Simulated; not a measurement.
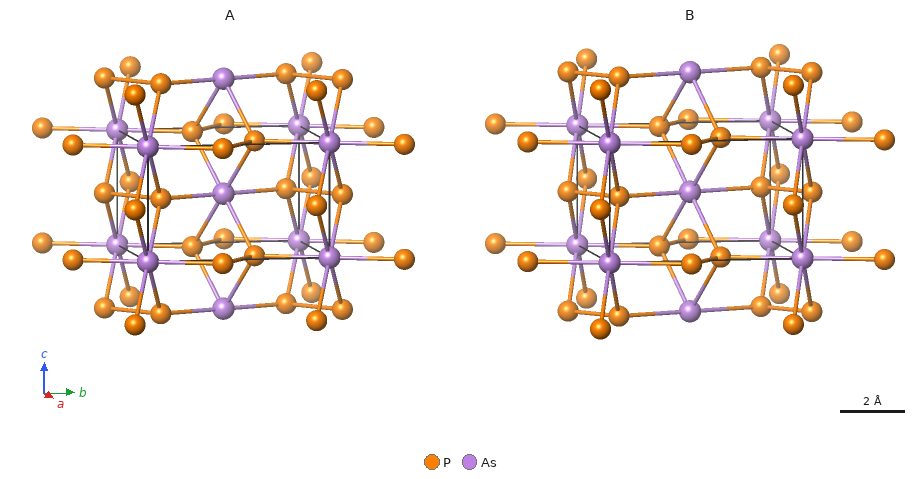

Two geometries of solid AsP2 (built on the marcasite_58 type) (coarse preliminary run), drawn at one scale. One is the start of a relaxation, the other its converged end. A ball-and-stick model of the cell of the calculation, seen slightly off an axis.

Level of theory: DFT PBE, scalar-relativistic, plane waves, PAW. Set-up: plane-wave cutoff 420 eV; k-point mesh 4 × 4 × 6; occupations gaussian; smearing width 0.1 eV; no spin polarisation; cell and atoms relaxed; force threshold 0.04 eV/Å; at most 70 steps.

Q: Which of the two is the end point?

A: Structure B is the relaxed one. Case: marcasite type (Pnnm, No. 58). Over 4 accepted moves (5 points after the start) the energy falls by 253 meV per atom. The largest force component goes from 1.8 to 0.035 eV/Å. The pressure goes from 12.36 to −0.04 GPa. The SCF was repeated once at an unchanged geometry on a basis and grid sized afresh for the cell, which shifted the energy by 1.2 meV per atom at most. The largest moves relative to the cell, 0.20 Å, are those of P atoms. As stays in place. Cell: a 4.770 → 5.044 Å (+5.8 %), b 5.821 → 6.184 Å (+6.2 %), c 3.634 → 3.779 Å (+4.0 %). Volume +16.8 %. Among the contacts that change: P–P 2.377 → 2.123 Å, As–P 2.403 → 2.594 Å, As–P 2.417 → 2.606 Å. Bond angles that change, for instance: P–P–As 103.0° → 108.1°, P–As–P 97.5° → 93.0°, P–As–P 82.5° → 87.0°. The space group stays Pnnm (No. 58). The run took 40 s on 1 thread of Intel(R) Xeon(R) Platinum 8488C (Sapphire Rapids), on a shared host, peak memory 0.47 GiB.
